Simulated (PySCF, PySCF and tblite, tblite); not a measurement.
# C₅H₄OS: a path driven as rotation about a bond, and NMR exchange

Aim: the barrier and rate of rotation about a bond in C₅H₄OS (`O=Cc1cccs1`), and what it does to NMR lines.

Computed with tblite 0.8.0 (tight binding) and PySCF 2.14.0 (DFT, with response routines of our own); each step states its level. Atoms count from 0 throughout.

## 1. The molecule as given

11 atoms, charge 0, multiplicity 1; geometry from: force field or distance geometry start.

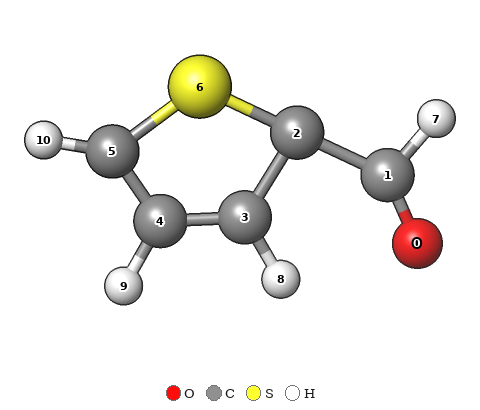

The starting geometry (oxygen red, carbon grey, sulfur yellow, hydrogen white), atoms numbered.

## 2. GFN2-xTB relaxation, start minimum

The job: settings as JSON, then the geometry in Å.

```
{"job": {"xc": "GFN2-xTB", "basis": "xTB", "kind": "relax"}, "charge": 0, "multiplicity": 1}
O     -2.553400    -1.112300    -0.175700
C     -2.137100    -0.175700     0.387900
C     -0.795500     0.555400     0.605300
C      0.029700    -0.377900    -0.296600
C      1.301400    -0.241900    -0.492900
C      1.989000     0.752700     0.042900
S      0.644100     1.368500     0.821100
H     -2.894500     0.406100     1.024800
H     -0.480500    -1.257800    -0.778200
H      1.883900    -0.969500    -1.172700
H      3.018400     1.055100     0.008200
```

Command:

```console
OMP_NUM_THREADS=1 python ens_run.py task.json out
```

This one command runs the whole study; its stages follow in the order run.

Log:

```text
step      E/eV     max force
  0    -539.77886    8.923
  1    -541.97959    4.819
  2    -542.96321    4.351
  3    -543.30545    1.542
  4    -543.49949    1.623
  5    -543.74455    1.498
  6    -543.86009    1.308
  7    -544.02685    1.212
  8    -544.14889    1.370
  9    -544.24206    1.262
 10    -544.33137    1.201
 11    -544.40282    0.894
 12    -544.43856    0.698
 13    -544.47419    0.712
 14    -544.50322    0.760
 15    -544.53054    0.526
 16    -544.54249    0.323
 17    -544.54693    0.286
 18    -544.55074    0.264
 19    -544.55524    0.295
 20    -544.55757    0.094
 21    -544.55857    0.103
 22    -544.55903    0.061
 23    -544.55928    0.036
 24    -544.55938    0.021
 25    -544.55941    0.008
 26    -544.55941    0.007
 27    -544.55942    0.005
 28    -544.55942    0.005
 29    -544.55942    0.005
 30    -544.55942    0.004
 31    -544.55943    0.002
```

Relaxing gained 4.781 eV and moved the atoms by 0.43 Å on average (rms).

## 3. Relaxed scan, rotation

The job: settings as JSON, then the geometry in Å.

```
{"job": {"xc": "GFN2-xTB", "basis": "xTB", "coordinate": [["t", [3, 2, 1, 0], 0.25], ["t", [3, 2, 1, 7], 0.25], ["t", [6, 2, 1, 0], 0.25], ["t", [6, 2, 1, 7], 0.25]], "kind": "drive"}, "charge": 0, "multiplicity": 1}
O     -2.822987    -0.822435     0.097697
C     -2.080022     0.024019     0.531020
C     -0.665836     0.107904     0.241578
C      0.087301    -0.729634    -0.548819
C      1.435920    -0.352107    -0.612195
C      1.699310     0.765094     0.126125
S      0.311111     1.377386     0.912831
H     -2.443566     0.824290     1.205034
H     -0.338527    -1.577974    -1.053335
H      2.183123    -0.879354    -1.177406
H      2.639597     1.265481     0.251505
```

Log:

```text
point  coordinate     E/eV
  0    104.300     -544.53962
  1    119.000     -544.48286
  2    133.800     -544.39921
  3    148.900     -544.30738
  4    164.100     -544.23196
  5    179.600     -544.19693
  6    195.100     -544.21843
  7    210.400     -544.28620
  8    225.400     -544.37488
  9    240.300     -544.46036
 10    255.000     -544.51946
 11    269.700     -544.54135
```

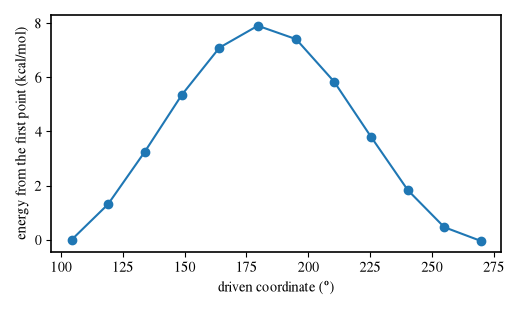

Energy along the scan.

## 4. Nudged elastic band, leg 1

The job, as its differences from that of step 3:

```diff
@@ -1,2 +1,2 @@
-{"job": {"xc": "GFN2-xTB", "basis": "xTB", "coordinate": [["t", [3, 2, 1, 0], 0.25], ["t", [3, 2, 1, 7], 0.25], ["t", [6, 2, 1, 0], 0.25], ["t", [6, 2, 1, 7], 0.25]], "kind": "drive"}, "charge": 0, "multiplicity": 1}
+{"job": {"xc": "GFN2-xTB", "basis": "xTB", "kind": "neb"}, "charge": 0, "multiplicity": 1}
 O     -2.822987    -0.822435     0.097697
```

Log:

```text
image   E - E0 / eV
  0       0.0000
  1       0.0787
  2       0.2557
  3       0.3627
  4       0.2731
  5       0.0992
  6       0.0177
```

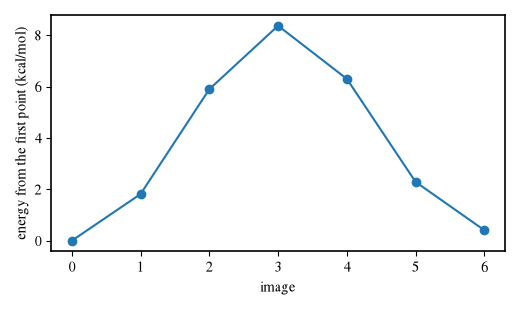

Energy along the band.

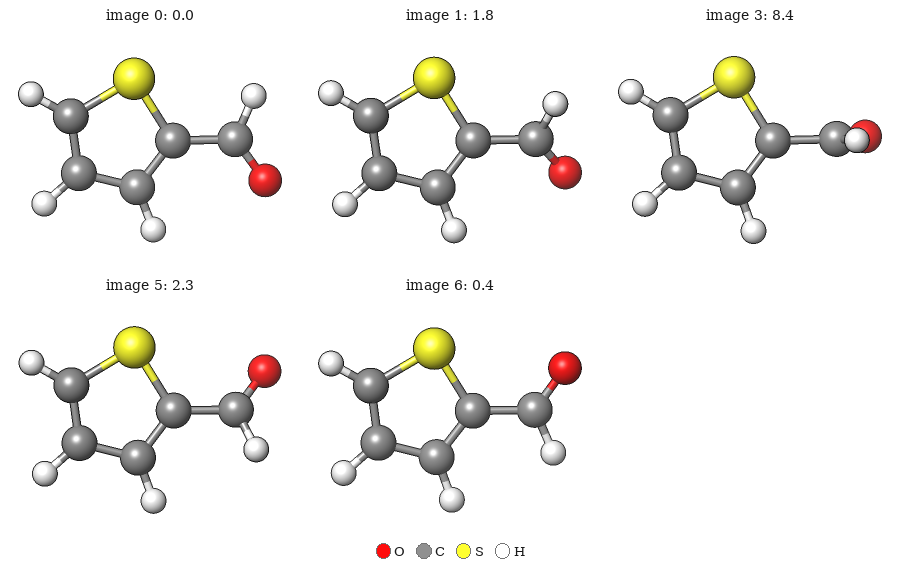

Images along the band, with energies in kcal/mol.

## 5. Saddle search, leg 1

The job: settings as JSON, then the geometry in Å.

```
{"job": {"xc": "GFN2-xTB", "basis": "xTB", "kind": "saddle"}, "charge": 0, "multiplicity": 1}
O     -2.632437    -0.747187     1.338397
C     -2.095523    -0.008643     0.565149
C     -0.644737     0.047955     0.285405
C      0.057500    -0.610319    -0.677875
C      1.429444    -0.265729    -0.687072
C      1.743790     0.646311     0.265050
S      0.376367     1.107024     1.201388
H     -2.680330     0.725704    -0.031221
H     -0.389827    -1.311079    -1.360689
H      2.140616    -0.672800    -1.383066
H      2.695136     1.088765     0.484533
```

Log:

```text
step      E/eV     max force
  0    -544.19669   0.0359
  1    -544.19771   0.0288
  2    -544.19772   0.0000
lowest wavenumbers (cm-1): -173.1 142.5 193.8 354.5 462.2 518.0
```

Point group C1; 1 imaginary mode, 173i cm⁻¹, carried by O0, H7, C1. Steps downhill from it reached both ends.

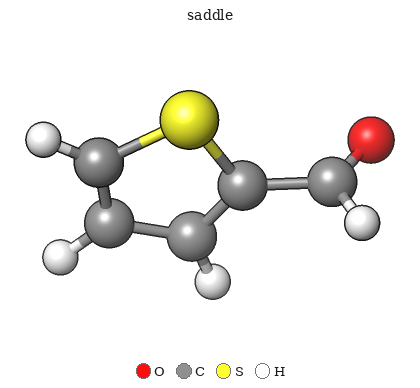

The saddle point.

## 6. Shieldings, start: PBE0/pcSseg-1

The job: settings as JSON, then the geometry in Å.

```
{"job": {"kind": "nmr", "xc": "PBE0", "basis": "pcSseg-1", "pop": false}, "charge": 0, "multiplicity": 1}
O     -2.822987    -0.822435     0.097697
C     -2.080022     0.024019     0.531020
C     -0.665836     0.107904     0.241578
C      0.087301    -0.729634    -0.548819
C      1.435920    -0.352107    -0.612195
C      1.699310     0.765094     0.126125
S      0.311111     1.377386     0.912831
H     -2.443566     0.824290     1.205034
H     -0.338527    -1.577974    -1.053335
H      2.183123    -0.879354    -1.177406
H      2.639597     1.265481     0.251505
```

Log:

```text
coarse grid: 10624 points
cycle   1  E = -665.6571595910  dE =  1.427e+00  |g| = 7.776e-01  |ddm| = 3.481e+00
cycle   2  E = -665.0957496064  dE =  5.614e-01  |g| = 1.802e+00  |ddm| = 3.857e+00
cycle   3  E = -665.7805333744  dE = -6.848e-01  |g| = 1.133e-01  |ddm| = 3.225e+00
cycle   4  E = -665.7818513878  dE = -1.318e-03  |g| = 9.314e-02  |ddm| = 2.115e-01
cycle   5  E = -665.7839072904  dE = -2.056e-03  |g| = 2.392e-02  |ddm| = 1.277e-01
cycle   6  E = -665.7840681736  dE = -1.609e-04  |g| = 8.354e-03  |ddm| = 3.912e-02
cycle   7  E = -665.7840835163  dE = -1.534e-05  |g| = 2.571e-03  |ddm| = 9.143e-03
cycle   8  E = -665.7840848620  dE = -1.346e-06  |g| = 8.747e-04  |ddm| = 3.321e-03
final grid: 100488 points
cycle   9  E = -665.8383604495  dE = -3.320e-07  |g| = 1.311e-02  |ddm| = 2.753e-02
cycle  10  E = -665.8382563449  dE =  1.041e-04  |g| = 2.561e-02  |ddm| = 3.772e-02
cycle  11  E = -665.8383972622  dE = -1.409e-04  |g| = 1.881e-03  |ddm| = 2.740e-02
cycle  12  E = -665.8383979545  dE = -6.923e-07  |g| = 3.790e-04  |ddm| = 2.386e-03
cycle  13  E = -665.8383979936  dE = -3.905e-08  |g| = 1.775e-04  |ddm| = 7.060e-04
cycle  14  E = -665.8383980012  dE = -7.593e-09  |g| = 4.314e-05  |ddm| = 1.791e-04
cycle  15  E = -665.8383980016  dE = -4.204e-10  |g| = 1.613e-05  |ddm| = 5.704e-05
converged SCF energy = -665.8383980016

GIAO shielding tensors (ppm)
atom      isotropic    diamagn.    paramagn.     s11        s22        s33       span
  0 O     -307.015     398.972    -705.987   -904.916   -386.591    370.462   1275.378
  1 C        3.094     240.053    -236.959    -89.463      2.345     96.400    185.863
  2 C       34.200     268.187    -233.987    -35.166     26.462    111.303    146.469
  3 C       51.058     249.968    -198.910    -26.139     15.827    163.487    189.626
  4 C       53.518     253.240    -199.722    -27.060     36.147    151.468    178.528
  5 C       42.917     259.936    -217.019    -53.430     36.440    145.740    199.170
  6 S      257.754    1056.988    -799.234    130.777    215.874    426.610    295.833
  7 H       21.777      26.494      -4.717     18.024     21.880     25.426      7.402
  8 H       23.448      31.994      -8.546     19.997     24.310     26.037      6.040
  9 H       24.268      30.470      -6.201     21.017     24.628     27.161      6.144
 10 H       24.088      30.446      -6.358     21.370     24.071     26.823      5.452
```

Wall time 13 s (1 thread of AMD EPYC 7B13, shared host); peak memory 0.71 GiB.

Key values: HOMO -7.48 eV, LUMO -2.07 eV; dipole 3.52 D.

## 7. Shieldings, saddle of leg 1: PBE0/pcSseg-1

The job: settings as JSON, then the geometry in Å.

```
{"job": {"kind": "nmr", "xc": "PBE0", "basis": "pcSseg-1", "pop": false}, "charge": 0, "multiplicity": 1}
O     -2.608086    -0.751074     1.350102
C     -2.095372    -0.008547     0.563636
C     -0.648310     0.064922     0.271555
C      0.055432    -0.597071    -0.687625
C      1.429666    -0.264556    -0.686914
C      1.743916     0.644979     0.267444
S      0.373961     1.115379     1.195015
H     -2.701553     0.710084    -0.029510
H     -0.391360    -1.300620    -1.366785
H      2.142760    -0.688687    -1.370277
H      2.698945     1.075191     0.493359
```

Log:

```text
coarse grid: 10624 points
cycle   1  E = -665.6408180359  dE =  1.429e+00  |g| = 7.778e-01  |ddm| = 3.461e+00
cycle   2  E = -665.2077149344  dE =  4.331e-01  |g| = 1.666e+00  |ddm| = 2.307e+00
cycle   3  E = -665.7629452425  dE = -5.552e-01  |g| = 1.192e-01  |ddm| = 1.794e+00
cycle   4  E = -665.7646012793  dE = -1.656e-03  |g| = 8.980e-02  |ddm| = 2.065e-01
cycle   5  E = -665.7665636588  dE = -1.962e-03  |g| = 2.347e-02  |ddm| = 1.152e-01
cycle   6  E = -665.7667025868  dE = -1.389e-04  |g| = 7.268e-03  |ddm| = 2.966e-02
cycle   7  E = -665.7667145657  dE = -1.198e-05  |g| = 2.156e-03  |ddm| = 7.896e-03
cycle   8  E = -665.7667154837  dE = -9.181e-07  |g| = 6.500e-04  |ddm| = 2.544e-03
final grid: 100488 points
cycle   9  E = -665.8214326622  dE = -5.035e-06  |g| = 1.207e-02  |ddm| = 2.800e-02
cycle  10  E = -665.8213534351  dE =  7.923e-05  |g| = 2.310e-02  |ddm| = 2.817e-02
cycle  11  E = -665.8214622797  dE = -1.088e-04  |g| = 2.182e-03  |ddm| = 1.983e-02
cycle  12  E = -665.8214632736  dE = -9.940e-07  |g| = 3.923e-04  |ddm| = 2.059e-03
cycle  13  E = -665.8214633149  dE = -4.129e-08  |g| = 1.682e-04  |ddm| = 7.007e-04
cycle  14  E = -665.8214633219  dE = -6.965e-09  |g| = 4.270e-05  |ddm| = 1.860e-04
cycle  15  E = -665.8214633223  dE = -4.292e-10  |g| = 9.120e-06  |ddm| = 4.809e-05
converged SCF energy = -665.8214633223

GIAO shielding tensors (ppm)
atom      isotropic    diamagn.    paramagn.     s11        s22        s33       span
  0 O     -445.425     395.411    -840.836  -1194.216   -500.765    358.706   1552.923
  1 C      -14.910     242.440    -257.350   -106.631    -33.728     95.630    202.260
  2 C       35.647     269.065    -233.417    -39.353     21.835    124.460    163.813
  3 C       59.848     249.758    -189.910    -14.362     38.963    154.943    169.305
  4 C       56.085     252.895    -196.810    -26.844     43.579    151.522    178.366
  5 C       52.816     260.013    -207.197    -39.669     54.084    144.033    183.702
  6 S      270.157    1056.609    -786.452    128.023    299.265    383.182    255.159
  7 H       20.577      25.984      -5.407     17.332     19.721     24.679      7.346
  8 H       24.634      31.608      -6.974     22.001     24.590     27.311      5.310
  9 H       24.499      30.369      -5.870     21.555     24.386     27.556      6.001
 10 H       24.440      30.552      -6.112     21.714     24.577     27.029      5.315
```

Run time: 18 s. Hardware: 1 thread of AMD EPYC 7B13, shared host; peak memory 0.73 GiB.

Key values: HOMO -7.29 eV, LUMO -1.35 eV; dipole 2.89 D.

Orbitals, density, ELF and potential are computed afterwards from the orbital file.

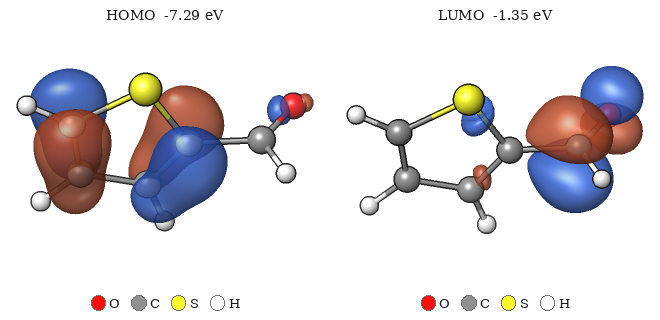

PBE0/pcSseg-1 orbitals near the gap, drawn at the value that encloses 70 % of each; the two colours are the two signs.

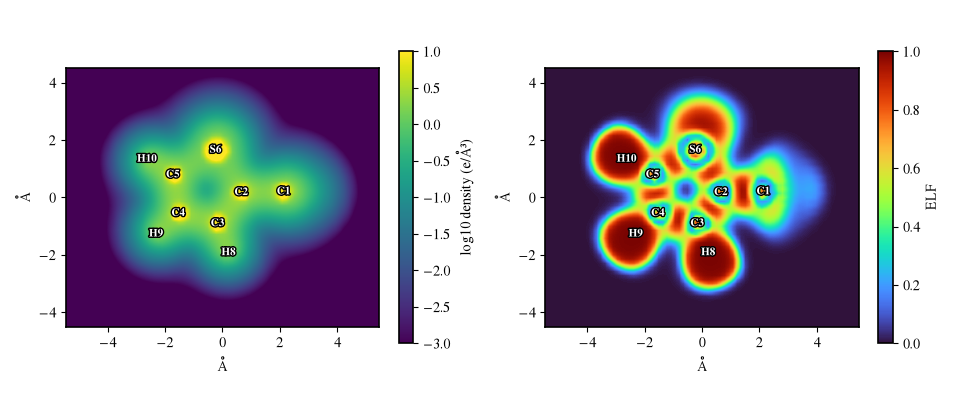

Density (left) and ELF (right) in a plane through or near 9 of the atoms.

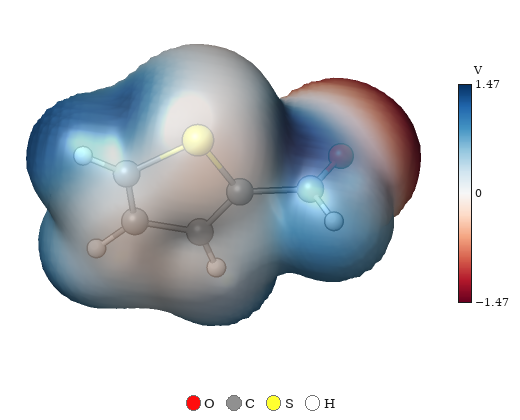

The potential that a unit positive charge feels on the 0.002 e/bohr³ surface, from -1.47 V near O0 to 1.33 V near C1.

[end of part 1 of 2]
